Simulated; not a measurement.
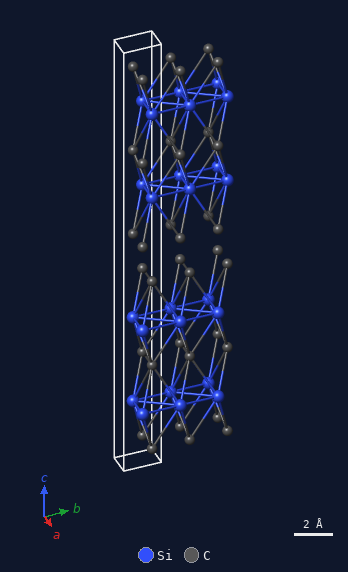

Starting structure of a crystal of Si$_{2}$C$_{3}$ (a generated structure, set up in P6_3/mmc) (coarse preliminary run). A ball-and-stick model of the cell of the calculation, repeated 2 × 3 × 1 with one cell outlined, seen slightly off an axis.

These are results of an electronic-structure code, DFT PBE, scalar-relativistic, plane waves, PAW, not measurements.

Input
```yaml
crystal:
  lattice:
    - [2.63596702, 0.0, 0.0]
    - [-1.31798351, 2.2828144, 0.0]
    - [0.0, 0.0, 22.87837167]
  atoms:
    - { symbol: Si, position: [0.66666667, 0.33333333, 0.15] }
    - { symbol: Si, position: [0.66666667, 0.33333333, 0.35] }
    - { symbol: Si, position: [0.33333333, 0.66666667, 0.65] }
    - { symbol: Si, position: [0.33333333, 0.66666667, 0.85] }
    - { symbol: C, position: [0.66666667, 0.33333333, 0.75] }
    - { symbol: C, position: [0.66666667, 0.33333333, 0.95] }
    - { symbol: C, position: [0.66666667, 0.33333333, 0.55] }
    - { symbol: C, position: [0.33333333, 0.66666667, 0.05] }
    - { symbol: C, position: [0.33333333, 0.66666667, 0.25] }
    - { symbol: C, position: [0.33333333, 0.66666667, 0.45] }
basis:
  ecutwfc: 420
kpoints:
  mp_grid: { grid: [6, 6, 1] }
hamiltonian:
  xc: pbe
scf:
  occupations: { method: gaussian, width: 0.1 }
  lower_state_search: "off"
output:
  forces: true
  stress: true
  eigenvalues: true
relax:
  adjacent_minimum: "off"
  f_tol: 0.04
  max_steps: 70
  cell: { stress_tol: 0.4 }
```

Command:
```bash
dft run input.yaml --threads 1 --pin off --max-ram 2560MiB --backend cpu --events-out ev --progress --plain --runs-dir out
```

### Predict the outcome.

The energy falls by 2585 meV per atom in 19 accepted moves (20 points after the start). The largest force component goes from 0.24 to 0.014 eV/Å. The pressure goes from −19.67 to 0.09 GPa. At 1 point the geometry stayed and the basis and grid were re-selected for the new cell (energy shift of 0.3 meV per atom at most each time). The largest moves relative to the cell, 1.14 Å, are those of C6, C7, C8 and C10. C10 goes along +c. By element the largest moves are C 1.14 Å, Si 1.04 Å. The drawn cell changes as follows: a = b 2.636 → 2.617 Å (−0.7 %), c 22.878 → 22.868 Å (0.0 %); the volume changes by −1.5 %. Some distances before and after: Si1–Si2 4.576 → 2.495 Å, Si1–C8 2.748 → 4.718 Å, C6–C8 2.748 → 1.511 Å, Si1–C9 2.748 → 1.959 Å. New near contacts form, among them: C6–C8 (2.75 → 1.51 Å), C7–C10 (2.75 → 1.51 Å). The space group stays P6_3/mmc (No. 194).

The structure at the end:

```
CELL_PARAMETERS angstrom
2.61707 0.00000 0.00000
-1.30854 2.26645 0.00000
0.00000 0.00000 22.86765
ATOMIC_POSITIONS crystal
Si 0.66667 0.33333 0.19545
Si 0.66667 0.33333 0.30455
Si 0.33333 0.66667 0.69545
Si 0.33333 0.66667 0.80455
C 0.66667 0.33333 0.75000
C 0.66667 0.33333 0.99998
C 0.66667 0.33333 0.50002
C 0.33333 0.66667 0.00002
C 0.33333 0.66667 0.25000
C 0.33333 0.66667 0.49998
```

The end point in the same view:

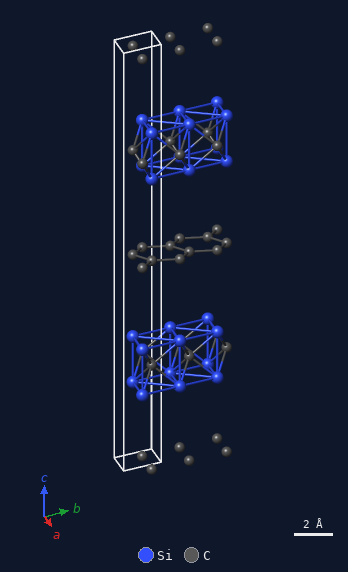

Limits of the set-up: the k-point mesh may be coarse for a cell with partly filled bands.

The PBE cell relaxation behind this (10 atoms in its input) took 2.1 min on one thread of Intel Xeon at 2.5 GHz (Skylake/Cascade Lake), with a peak memory of 0.41 GiB. The host was shared with other jobs. The program was a development build.
